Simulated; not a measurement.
## Electron–phonon scattering in AlAgMo in the AlB2 type

Question: is the lattice of AlAgMo in the AlB2 type stable, and if so, what are its coupling constant and resistivity?

Program: an electronic-structure code. Level of theory: DFT LDA, scalar-relativistic, plane waves, PAW; PAW set soft_1. Results are calculated unless marked as measured.

The structure was built from a prototype and need not be the compound's stable phase.

### Step 1. Starting point

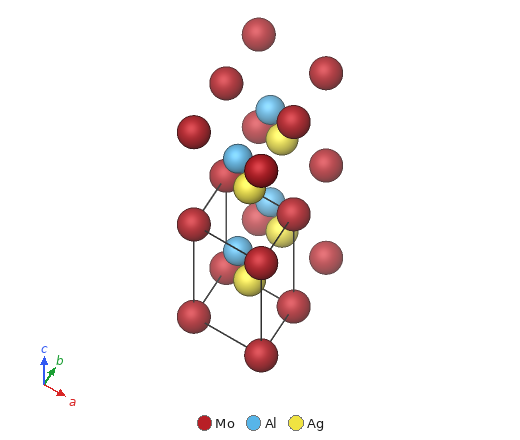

The starting structure, seen from a free direction (molybdenum red, aluminium blue, silver yellow). 1×2×2 cells are drawn. Some periodic images of atoms are drawn too.

### Step 2. Relaxation

The structure is brought to rest under this functional.

Contents of input.yaml:

```yaml
crystal:
  lattice:
    - [3.78582, 0.0, 0.0]
    - [-1.89291, 3.27861, 0.0]
    - [0.0, 0.0, 3.97511]
  atoms:
    - { symbol: Mo, position: [0.0, 0.0, 0.0] }
    - { symbol: Al, position: [0.33333333, 0.66666667, 0.5] }
    - { symbol: Ag, position: [0.66666667, 0.33333333, 0.5] }
kpoints:
  mp_grid: { grid: [9, 9, 8] }
hamiltonian:
  xc: lda
  pseudopotentials: { kind: paw, paw: { folder: soft_1 }, xc_functional: pbe }
scf:
  occupations: { method: gaussian, width: 0.1 }
output:
  forces: true
  stress: true
  eigenvalues: true
relax:
  adjacent_minimum: "off"
  f_tol: 0.005
  max_steps: 80
  cell: { stress_tol: 0.05 }
```

Started as:

```sh
dft run input.yaml --threads 4 --pin off --max-ram 12288MiB --backend cpu --events-out ev --progress --plain --runs-dir out
```

Numbers of over 12 decimals in the logs are rounded to 6 here.

Log:

```text
Engine: dft, aarch64-unknown-linux-gnu
Pseudopotentials: kind: paw
Pseudopotential: Mo, paw, valence charge 14, recommended cutoff 420 eV (normal), soft_1/Mo.paw
Pseudopotential: Al, paw, valence charge 3, recommended cutoff 420 eV (normal), soft_1/Al.paw
Pseudopotential: Ag, paw, valence charge 19, recommended cutoff 420 eV (normal), soft_1/Ag.paw
Functional definition: SPW92
  exchange = slater_x
  correlation = pw_c
Crystal: 3 atoms, lattice volume = 49.340 Å³
Basis set: ecut = 420 eV, 985 PW (Γ)
Bands: 22, of which v1, the nominal top of the filled ones, is band 18 counted from 1 (17 counted from 0)
Symmetry: 12 space group operations
Space group: P-6m2 (ITA 187), of the structure as read, at distance tolerance 3.7e-5 Å
k-points: 60 of 648 (time reversal used)
Non-local potential: Mo, projectors of the file, l = 0: 3, l = 1: 2, l = 2: 2, l = 3: 1
Non-local potential: Al, projectors of the file, l = 0: 2, l = 1: 2, l = 2: 1
Non-local potential: Ag, projectors of the file, l = 0: 3, l = 1: 2, l = 2: 2, l = 3: 1
PAW form: soft (Blöchl's): semilocal exchange-correlation on the pseudo side does not see the compensation charge
PAW frozen core: Mo, regenerated for the run's functional, and the local potential with it (the file was generated under x = pbe(κ = 0.804, μ = 0.219515), c = pbe(β = 0.066725))
PAW frozen core: Al, regenerated for the run's functional, and the local potential with it (the file was generated under x = pbe(κ = 0.804, μ = 0.219515), c = pbe(β = 0.066725))
PAW frozen core: Ag, regenerated for the run's functional, and the local potential with it (the file was generated under x = pbe(κ = 0.804, μ = 0.219515), c = pbe(β = 0.066725))
PAW one-centre angular grid: Mo, 590 points (default); XC on 64 Gauss nodes
PAW one-centre angular grid: Al, 110 points (default); XC on 64 Gauss nodes
PAW one-centre angular grid: Ag, 590 points (default); XC on 64 Gauss nodes
Initial density: superposition of atomic densities (chi_scale 0.1, normalization cell, long waves kept (reshape's long-wave potential 0.00 eV rms))
Initial wavefunctions: pseudopotential atomic-orbital guess
Functional: x = slater, c = lda
SCF iter   1: F=—  HF=-12814.283917 eV  |F-HF|=—  |Δ(HF+E_count)|=         —  Δρ=1.27e-1  dr2=1.25e1  ethr=3.10e-3  ⟨swp⟩=5.2  Hψ=5497  notcnv=0
preconditioner: auto → Kerker (q_TF=auto, 2.589 Å⁻¹)  [metal: Δε(μ)=0.066 eV  Ē_g=7.230 eV  σ=0.100 eV  W_gap=0.34  n_scr=20 (ndim 8)  ℏωp=23.6 eV  f_vac=0.000  D(μ)=0.64/eV (n_scr^D=0)]
SCF iter   2: F=—  HF=-12811.383876 eV  |F-HF|=—  |Δ(HF+E_count)|=    2.90e0  Δρ=3.63e-2  dr2=7.33e-1  ethr=3.10e-3  ⟨swp⟩=3.0  Hψ=3198  notcnv=0
SCF iter   3: F=—  HF=-12811.221807 eV  |F-HF|=—  |Δ(HF+E_count)|=   1.62e-1  Δρ=1.36e-2  dr2=5.36e-2  ethr=2.04e-3  ⟨swp⟩=2.5  Hψ=2092  notcnv=0
SCF iter   4: F=—  HF=-12811.219540 eV  |F-HF|=—  |Δ(HF+E_count)|=   2.27e-3  Δρ=5.07e-3  dr2=1.75e-2  ethr=1.49e-4  ⟨swp⟩=2.0  Hψ=2621  notcnv=0
SCF iter   5: F=—  HF=-12811.216826 eV  |F-HF|=—  |Δ(HF+E_count)|=   2.71e-3  Δρ=1.37e-3  dr2=1.10e-3  ethr=4.86e-5  ⟨swp⟩=2.2  Hψ=1807  notcnv=0
SCF iter   6: F=—  HF=-12811.216640 eV  |F-HF|=—  |Δ(HF+E_count)|=   1.86e-4  Δρ=6.42e-4  dr2=3.82e-4  ethr=3.05e-6  ⟨swp⟩=2.0  Hψ=2103  notcnv=0
SCF iter   7: F=—  HF=-12811.216574 eV  |F-HF|=—  |Δ(HF+E_count)|=   6.61e-5  Δρ=1.78e-4  dr2=2.57e-5  ethr=1.06e-6  ⟨swp⟩=2.0  Hψ=1444  notcnv=0
SCF iter   8: F=—  HF=-12811.216567 eV  |F-HF|=—  |Δ(HF+E_count)|=   7.45e-6  Δρ=1.95e-5  dr2=2.05e-7  ethr=7.15e-8  ⟨swp⟩=2.2  Hψ=1728  notcnv=0
SCF iter   9: F=-12811.216567 eV  HF=-12811.216567 eV  |F-HF|=2.01e-8  |Δ(HF+E_count)|=   6.88e-8  Δρ=7.07e-6  dr2=2.79e-8  ethr=2.78e-10  ⟨swp⟩=4.7  Hψ=5048  notcnv=0
SCF 1 converged in 9 iterations: F = -12811.216567 eV  dr2 = 2.79e-8
  greatest PAW one-centre occupation: 1.001 electrons in one spin orbital (limit 2), on the Ag atom at site 2 (counted from 0), in its partial waves of l = 0
relax step   1: F+E_penalty+E_count = -12811.21656662 eV  Δ(F+E_penalty+E_count) = +0.000e0 eV  max|allowed force component| = 8.635e-17 eV/Å  Δτ_max = 0.0000 Å  P = +4.408 GPa  Ω = 49.340 Å³  (9 SCF iters, dr2 threshold 1.00e-7 eV, accepted)
Crystal: 3 atoms, lattice volume = 48.976 Å³
Basis set: ecut = 420 eV, 949 PW (Γ)
Initial density: handed on by an earlier stage of this run
Initial wavefunctions: those handed on with the density
iter 1 solved again at ethr=1.72e-5 eV; its pass at ethr=3.10e-3 eV (dr2=6.21e-3 eV) is discarded
SCF iter   1: F=—  HF=-12811.742683 eV  |F-HF|=—  |Δ(HF+E_count)|=         —  Δρ=3.88e-3  dr2=6.19e-3  ethr=1.72e-5  ⟨swp⟩=2.0  Hψ=7701  notcnv=0
preconditioner: auto → Kerker (q_TF=auto, 2.592 Å⁻¹)  [metal: Δε(μ)=0.061 eV  Ē_g=6.746 eV  σ=0.100 eV  W_gap=0.33  n_scr=20 (ndim 8)  ℏωp=23.7 eV  f_vac=0.000  D(μ)=1.32/eV (n_scr^D=8)]
SCF iter   2: F=—  HF=-12811.741640 eV  |F-HF|=—  |Δ(HF+E_count)|=   1.04e-3  Δρ=2.37e-3  dr2=2.45e-3  ethr=1.72e-5  ⟨swp⟩=1.0  Hψ=1320  notcnv=0
SCF iter   3: F=—  HF=-12811.740958 eV  |F-HF|=—  |Δ(HF+E_count)|=   6.82e-4  Δρ=6.10e-4  dr2=3.19e-4  ethr=6.81e-6  ⟨swp⟩=2.2  Hψ=1796  notcnv=0
SCF iter   4: F=—  HF=-12811.740871 eV  |F-HF|=—  |Δ(HF+E_count)|=   8.69e-5  Δρ=2.07e-4  dr2=3.15e-5  ethr=8.85e-7  ⟨swp⟩=2.0  Hψ=1729  notcnv=0
SCF iter   5: F=—  HF=-12811.740854 eV  |F-HF|=—  |Δ(HF+E_count)|=   1.68e-5  Δρ=9.32e-5  dr2=3.92e-6  ethr=8.75e-8  ⟨swp⟩=2.0  Hψ=1925  notcnv=0
SCF iter   6: F=—  HF=-12811.740853 eV  |F-HF|=—  |Δ(HF+E_count)|=   8.33e-7  Δρ=3.07e-5  dr2=6.27e-7  ethr=1.09e-8  ⟨swp⟩=2.0  Hψ=2267  notcnv=0
SCF iter   7: F=-12811.740853 eV  HF=-12811.740853 eV  |F-HF|=2.64e-8  |Δ(HF+E_count)|=   1.26e-7  Δρ=9.28e-6  dr2=5.04e-8  ethr=8.33e-10  ⟨swp⟩=4.0  Hψ=4316  notcnv=0
SCF 2 converged in 7 iterations: F = -12811.740853 eV  dr2 = 5.04e-8
relax step   2: F+E_penalty+E_count = -12811.74085319 eV  Δ(F+E_penalty+E_count) = -5.243e-1 eV  max|allowed force component| = 2.313e-16 eV/Å  Δτ_max = 0.0000 Å  P = +1.907 GPa  Ω = 48.976 Å³  energy of the carried Pulay correction = +3.896e-5 eV  (7 SCF iters, dr2 threshold 3.00e-7 eV, accepted)
Crystal: 3 atoms, lattice volume = 48.264 Å³
iter 1 solved again at ethr=2.35e-5 eV; its pass at ethr=3.10e-3 eV (dr2=8.47e-3 eV) is discarded
SCF iter   1: F=—  HF=-12812.143652 eV  |F-HF|=—  |Δ(HF+E_count)|=         —  Δρ=4.49e-3  dr2=8.99e-3  ethr=2.35e-5  ⟨swp⟩=2.1  Hψ=7593  notcnv=0
preconditioner: auto → Kerker (q_TF=auto, 2.598 Å⁻¹)  [metal: Δε(μ)=0.061 eV  Ē_g=6.749 eV  σ=0.100 eV  W_gap=0.32  n_scr=20 (ndim 8)  ℏωp=23.9 eV  f_vac=0.000  D(μ)=1.45/eV (n_scr^D=8)]
[...]
relax step   6: F+E_penalty+E_count = -12813.05397449 eV  Δ(F+E_penalty+E_count) = -3.239e-1 eV  max|allowed force component| = 1.480e-16 eV/Å  Δτ_max = 0.0000 Å  P = +2.895 GPa  Ω = 45.506 Å³  energy of the carried Pulay correction = +6.969e-4 eV  (6 SCF iters, dr2 threshold 3.00e-7 eV, accepted)
relax step   7: F+E_penalty+E_count = -12813.27888497 eV  Δ(F+E_penalty+E_count) = -2.249e-1 eV  max|allowed force component| = 1.419e-16 eV/Å  Δτ_max = 0.0000 Å  P = +4.357 GPa  Ω = 44.664 Å³  energy of the carried Pulay correction = +8.638e-4 eV  (6 SCF iters, dr2 threshold 3.00e-7 eV, accepted)
relax step   8: F+E_penalty+E_count = -12813.28154676 eV  Δ(F+E_penalty+E_count) = -2.662e-3 eV  max|allowed force component| = 6.939e-17 eV/Å  Δτ_max = 0.0000 Å  P = -5.407 GPa  Ω = 46.961 Å³  energy of the carried Pulay correction = +2.785e-4 eV  (6 SCF iters, dr2 threshold 3.00e-7 eV, accepted)
relax step   9: F+E_penalty+E_count = -12813.30580318 eV  Δ(F+E_penalty+E_count) = -2.426e-2 eV  max|allowed force component| = 5.551e-17 eV/Å  Δτ_max = 0.0000 Å  P = +0.823 GPa  Ω = 45.352 Å³  energy of the carried Pulay correction = +6.739e-4 eV  (6 SCF iters, dr2 threshold 3.00e-7 eV, accepted)
relax step  10: F+E_penalty+E_count = -12813.30667115 eV  Δ(F+E_penalty+E_count) = -8.680e-4 eV  max|allowed force component| = 7.247e-17 eV/Å  Δτ_max = 0.0000 Å  P = -0.029 GPa  Ω = 45.569 Å³  energy of the carried Pulay correction = +6.217e-4 eV  (6 SCF iters, dr2 threshold 3.00e-7 eV, accepted)
relax step  11: F+E_penalty+E_count = -12813.30669074 eV  Δ(F+E_penalty+E_count) = -1.958e-5 eV  max|allowed force component| = 4.780e-17 eV/Å  Δτ_max = 0.0000 Å  P = -0.002 GPa  Ω = 45.566 Å³  energy of the carried Pulay correction = +6.231e-4 eV  (6 SCF iters, dr2 threshold 2.04e-8 eV, accepted)
relax step  12: F+E_penalty+E_count = -12813.32366851 eV  Δ(F+E_penalty+E_count) = -1.698e-2 eV  max|allowed force component| = 3.547e-17 eV/Å  Δτ_max = 0.0000 Å  P = +0.639 GPa  Ω = 45.566 Å³  stress off target by 9.49e-1 GPa  SCF on the basis re-selected at this cell (its energy is not comparable with the rows above)  (6 SCF iters)
relax step  13: F+E_penalty+E_count = -12813.32442781 eV  Δ(F+E_penalty+E_count) = -7.593e-4 eV  max|allowed force component| = 1.141e-16 eV/Å  Δτ_max = 0.0000 Å  P = +0.054 GPa  Ω = 45.705 Å³  energy of the carried Pulay correction = -3.622e-5 eV  (6 SCF iters, dr2 threshold 3.00e-7 eV, accepted)
relax step  14: F+E_penalty+E_count = -12813.32443174 eV  Δ(F+E_penalty+E_count) = -3.931e-6 eV  max|allowed force component| = 3.084e-17 eV/Å  Δτ_max = 0.0000 Å  P = +0.001 GPa  Ω = 45.717 Å³  energy of the carried Pulay correction = -3.957e-5 eV  (6 SCF iters, dr2 threshold 1.78e-8 eV, accepted)
iter 1 solved again at ethr=2.03e-8 eV; its pass at ethr=3.10e-3 eV (dr2=7.29e-6 eV) is discarded
SCF iter   1: F=—  HF=-12813.324473 eV  |F-HF|=—  |Δ(HF+E_count)|=         —  Δρ=4.64e-5  dr2=2.24e-8  ethr=2.03e-8  ⟨swp⟩=3.0  Hψ=8700  notcnv=0
SCF iter   2: F=—  HF=-12813.324475 eV  |F-HF|=—  |Δ(HF+E_count)|=   2.28e-6  Δρ=2.32e-5  dr2=5.54e-9  ethr=6.23e-11  ⟨swp⟩=2.4  Hψ=2170  notcnv=0
SCF iter   3: F=—  HF=-12813.324475 eV  |F-HF|=—  |Δ(HF+E_count)|=   1.15e-7  Δρ=1.57e-6  dr2=6.63e-10  ethr=1.54e-11  ⟨swp⟩=1.0  Hψ=1322  notcnv=0
iter 4 did not close the SCF: its close was put off for the readings that it lacked (scf_convergence_deferred on its scf_iter line)
SCF iter   4: F=-12813.324475 eV  HF=-12813.324475 eV  |F-HF|=1.82e-12  |Δ(HF+E_count)|=  9.09e-12  Δρ=1.25e-7  dr2=3.05e-12  ethr=1.84e-12  ⟨swp⟩=2.2  Hψ=2111  notcnv=0
iter 5 did not close the SCF: its close was put off for the readings that it lacked (scf_convergence_deferred on its scf_iter line)
SCF iter   5: F=-12813.324475 eV  HF=-12813.324475 eV  |F-HF|=1.82e-12  |Δ(HF+E_count)|=    0.00e0  Δρ=4.10e-8  dr2=4.18e-13  ethr=1.00e-12  ⟨swp⟩=1.0  Hψ=1320  notcnv=0
iter 6 did not close the SCF: its close was put off for the readings that it lacked (scf_convergence_deferred on its scf_iter line)
SCF iter   6: F=-12813.324475 eV  HF=-12813.324475 eV  |F-HF|=1.82e-12  |Δ(HF+E_count)|=  1.82e-12  Δρ=1.01e-8  dr2=2.14e-14  ethr=1.00e-12  ⟨swp⟩=1.0  Hψ=1320  notcnv=0
iter 7 did not close the SCF: its close was put off for the readings that it lacked (scf_convergence_deferred on its scf_iter line)
SCF iter   7: F=-12813.324475 eV  HF=-12813.324475 eV  |F-HF|=0.00e0  |Δ(HF+E_count)|=  1.82e-12  Δρ=1.33e-9  dr2=5.68e-16  ethr=1.00e-12  ⟨swp⟩=1.0  Hψ=1320  notcnv=0
SCF iter   8: F=-12813.324475 eV  HF=-12813.324475 eV  |F-HF|=0.00e0  |Δ(HF+E_count)|=  3.64e-12  Δρ=2.68e-10  dr2=2.59e-17  ethr=1.00e-12  ⟨swp⟩=1.9  Hψ=3090  notcnv=0
SCF 15 converged in 8 iterations: F = -12813.324475 eV  dr2 = 2.59e-17
relax step  15: F+E_penalty+E_count = -12813.32447533 eV  Δ(F+E_penalty+E_count) = -4.359e-5 eV  max|allowed force component| = 2.930e-17 eV/Å  Δτ_max = 0.0000 Å  P = +0.001 GPa  Ω = 45.717 Å³  stress off target by 1.97e-3 GPa  SCF on the basis re-selected at this cell (its energy is not comparable with the rows above)  (8 SCF iters)
basis re-selected at this cell: Δ(F+E_penalty+E_count) = -4.359e-5 eV, ΔP = +0.000 GPa vs the last step (what re-selecting the basis moved, of the pressure what is left beyond the Pulay correction that the steps carried, after the strain that the cell walked since its last selection, with what the two solves' SCF thresholds leave and, on support functions, any second-order correction that the steps lacked; it is no m [...]
SCF converged after 8 iterations
Free energy (F): -12813.324475 eV
Harris-Foulkes:  -12813.324475 eV  (|F-HF|=0.00e0)
Internal energy: -12813.304787 eV  (E = F + TS)
E sigma→0 (E₀):  -12813.314631 eV
Entropy (-TS):   -0.019688 eV (-6.563 meV/atom)
Fermi energy:    16.266032 eV
--- Per-component energies (eV) ---
  E_band       = -349.702775
  E_kinetic    = 913.774290
  E_local      = -3697.098545  (includes V_loc(G=0)·N_el)
  E_nonlocal   = 203.033174
  E_hartree    = 1674.295887
  E_xc         = -372.327010
  E_vxc        = -452.036658  (∫ρ·V_xc dr)
  E_paw        = -7367.102430  (= ΣΔE_a)
  E_vpaw       = -665.967195  (= ΣTr[D̂ρ^β])
  E_aug_tail   = 0.000384  (compensation charges beyond the density's cutoff)
  E_ewald      = -4169.133877
  E_core_change = 1.253340  (= ΣΔE_core)
  E_smearing   = -0.019688  (= −TS)
  E_closure    = -0.000000  (closes the sum)
  Σ components = -12813.324475   (vs F -12813.324475, Δ=0.00e0)
--- Forces (eV/Å), atoms counted from 1 ---
  atom   1  Mo     0.00000000    -0.00000000     0.00000000
  atom   2  Al    -0.00000000     0.00000000     0.00000000
  atom   3  Ag     0.00000000     0.00000000     0.00000000
  max |Σ_I F_I| component: 2.31e-17 eV/Å
--- Stress (GPa, compression-positive) ---
        0.001975       0.000000       0.000000
        0.000000       0.001975       0.000000
        0.000000       0.000000      -0.001505
  P = ⅓ Tr σ = 0.0008 GPa (0.008 kbar)
--- Band table (eV; the first three rows and the last of 60) ---
  k-point 0: bands = [... 14 lower, 13.6679, 13.6679, 13.7542, 18.0658, 18.0658, 18.5761, 19.8973, 19.8973]
  k-point 1: bands = [... 14 lower, 14.0979, 14.0979, 14.2841, 17.1362, 17.1362, 18.7479, 21.0035, 21.0035]
  k-point 2: bands = [... 14 lower, 14.9318, 14.9318, 15.4539, 16.0385, 16.0385, 19.1749, 20.6913, 21.9036]
  k-point 59: bands = [... 14 lower, 14.0224, 14.1544, 15.1562, 16.4393, 17.6967, 18.0015, 18.8428, 19.8375]
--- Relaxed structure (13 steps of the walk, 13 accepted, 2 SCFs on fresh bases) ---
  F+E_penalty+E_count = -12813.32447533 eV   max|allowed force component| = 2.930e-17 eV/Å   (the final SCF, on the basis selected at the relaxed cell)
  cell:  # Å, volume = 45.7172 Å³
    - [4.366896, 0, 0.0]
    - [-2.183448, 3.781843, 0.0]
    - [0.0, 0.0, 2.768239]
  atoms:
    - { symbol: Mo, position: [0, 0, 0.0] }
    - { symbol: Al, position: [0.333333, 0.666667, 0.500000] }
    - { symbol: Ag, position: [0.666667, 0.333333, 0.500000] }
```

Run time: 30 s. Hardware: 4 threads of Arm Neoverse V1, shared host; peak memory 0.43 GiB.

Relaxation path:

| step | energy less that of the first step (eV) | largest force component (eV/Å) | pressure (GPa) | volume (Å³) |
| --- | --- | --- | --- | --- |
| 1 | 0.0000 | 0.0000 | 4.41 | 49.34 |
| 2 | -0.5243 | 0.0000 | 1.91 | 48.98 |
| 3 | -0.9242 | 0.0000 | 1.06 | 48.26 |
| 4 | -1.2547 | 0.0000 | 0.67 | 47.49 |
| 5 | -1.5135 | 0.0000 | 1.90 | 46.48 |
| 6 | -1.8374 | 0.0000 | 2.89 | 45.51 |
| 7 | -2.0623 | 0.0000 | 4.36 | 44.66 |
| 8 | -2.0650 | 0.0000 | -5.41 | 46.96 |
| 9 | -2.0892 | 0.0000 | 0.82 | 45.35 |
| 10 | -2.0901 | 0.0000 | -0.03 | 45.57 |
| 11 | -2.0901 | 0.0000 | 0.00 | 45.57 |
| 12* | -2.1071 | 0.0000 | 0.64 | 45.57 |
| 13 | -2.1079 | 0.0000 | 0.05 | 45.70 |
| 14 | -2.1079 | 0.0000 | 0.00 | 45.72 |
| 15* | -2.1079 | 0.0000 | 0.00 | 45.72 |

Relaxation steps marked * repeat the geometry before them on a plane-wave basis chosen anew for their cell, so energy and pressure can jump there.

The run keeps the 12 symmetry operations that it works with, so distortions that break them were not tested.

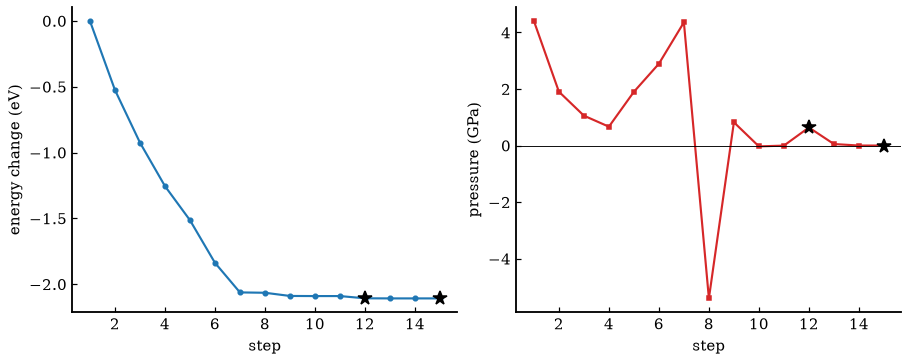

Energy and pressure along the relaxation. Stars mark steps on a basis chosen anew.

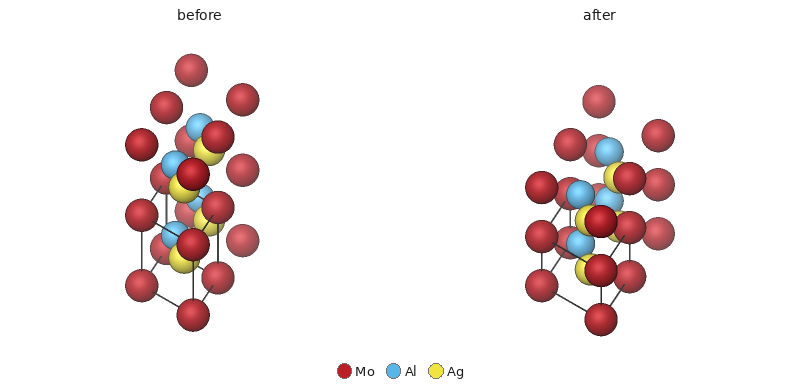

Before and after, at one scale.

| cell as run | before | after | change |
| --- | --- | --- | --- |
| a (Å) | 3.786 | 4.367 | +15.3 % |
| b (Å) | 3.786 | 4.367 | +15.3 % |
| c (Å) | 3.975 | 2.768 | -30.4 % |
| volume (Å³/atom) | 16.45 | 15.24 | -7.3 % |

The relaxed structure:

```xyz
3
Lattice="4.3669 0.0000 0.0000 -2.1834 3.7818 0.0000 0.0000 0.0000 2.7682" Properties=species:S:1:pos:R:3 pbc="T T T"
Mo    0.0000    0.0000    0.0000
Al    0.0000    2.5212    1.3841
Ag    2.1834    1.2606    1.3841
```

This step gave:

```
pressure          : 8.15e-4 GPa
volume per atom   : 15.24 Å³/atom
metallic on mesh  : yes
gap on the k-mesh : 0 eV
```

The largest force is now zero by symmetry and the largest stress component 0.0020 GPa.

### Step 3. Tight relaxation

No force is left; the cell is relaxed once more with another smearing and tight thresholds.

input.yaml, the sections that differ from step 2:

```yaml
crystal:
  lattice:
    - [4.3668964047, 0.0, 0.0]
    - [-2.1834482023, 3.7818432222, 0.0]
    - [0.0, 0.0, 2.7682390928]
  atoms:
    - { symbol: Mo, position: [0.0, 0.0, 0.0] }
    - { symbol: Al, position: [0.3333333333, 0.6666666667, 0.5] }
    - { symbol: Ag, position: [0.6666666667, 0.3333333333, 0.5] }
kpoints:
  mp_grid: { grid: [9, 9, 9] }
scf:
  occupations: { method: methfessel_paxton, width: 0.2 }
relax:
  adjacent_minimum: "off"
  f_tol: 0.001
  max_steps: 60
  cell: { stress_tol: 0.01 }
# hamiltonian, output: as in step 2
```

Log:

```text
[the first part of the log is left out]
  E_paw        = -7367.075774  (= ΣΔE_a)
  E_vpaw       = -665.923445  (= ΣTr[D̂ρ^β])
  E_aug_tail   = 0.000383  (compensation charges beyond the density's cutoff)
  E_ewald      = -4169.321826
  E_core_change = 1.253340  (= ΣΔE_core)
  E_smearing   = -0.004160  (= −TS)
  E_closure    = 0.000000  (closes the sum)
  Σ components = -12813.318189   (vs F -12813.318189, Δ=0.00e0)
[...]
--- Stress (GPa, compression-positive) ---
        0.000120       0.000000       0.000000
        0.000000       0.000120       0.000000
        0.000000      -0.000000       0.000573
  P = ⅓ Tr σ = 0.0003 GPa (0.003 kbar)
--- Band table (eV; the first three rows and the last of 60) ---
[...]
--- Relaxed structure (4 steps of the walk, 4 accepted, 1 SCFs on fresh bases) ---
[...]
cell:  # Å, volume = 45.6798 Å³
    - [4.369996, -2.8888190817523016e-11, -1.2338875190886987e-19]
    - [-2.184998, 3.784528, 0]
    - [0, 0, 2.762047]
  atoms:
    - { symbol: Mo, position: [0, 0, 0] }
    - { symbol: Al, position: [0.333333, 0.666667, 0.5] }
    - { symbol: Ag, position: [0.666667, 0.333333, 0.5] }
```

Wall time 9.6 s (4 threads); peak memory 0.43 GiB.

Step by step:

| step | energy less that of the first step (eV) | largest force component (eV/Å) | pressure (GPa) | volume (Å³) |
| --- | --- | --- | --- | --- |
| 1 | 0.0000 | 0.0000 | -0.13 | 45.72 |
| 2 | -0.0001 | 0.0000 | 0.19 | 45.63 |
| 3 | -0.0001 | 0.0000 | -0.04 | 45.69 |
| 4 | -0.0001 | 0.0000 | 0.00 | 45.68 |
| 5 | -0.0001 | 0.0000 | 0.00 | 45.68 |

The log counts 1 steps on a newly chosen plane-wave basis, not all of them marked here; energy and pressure can jump at such steps.

| conventional cell, symmetrised | before | after | change |
| --- | --- | --- | --- |
| a (Å) | 4.367 | 4.370 | +0.1 % |
| b (Å) | 4.367 | 4.370 | +0.1 % |
| c (Å) | 2.768 | 2.762 | -0.2 % |
| volume (Å³/atom) | 15.24 | 15.23 | -0.1 % |

The relaxed structure:

```xyz
3
Lattice="4.3700 0.0000 0.0000 -2.1850 3.7845 0.0000 0.0000 0.0000 2.7620" Properties=species:S:1:pos:R:3 pbc="T T T"
Mo    0.0000    0.0000    0.0000
Al    0.0000    2.5230    1.3810
Ag    2.1850    1.2615    1.3810
```

This step gave:

* pressure: 2.71e-4 GPa
* volume per atom: 15.23 Å³/atom

The largest force is now zero by symmetry and the largest stress component 5.7e-4 GPa, small enough for phonons.

[end of part 1 of 4]

[Logs are printed without paths, hosts, clocks, repeated set-up lines and the standing remarks that a program may print on its own settings, such as how far it seeks lower states.]

[Hosts, paths, dates, database ids (printed as entryN), source tags and the programs' standing remarks are cut or masked in the printed files.]
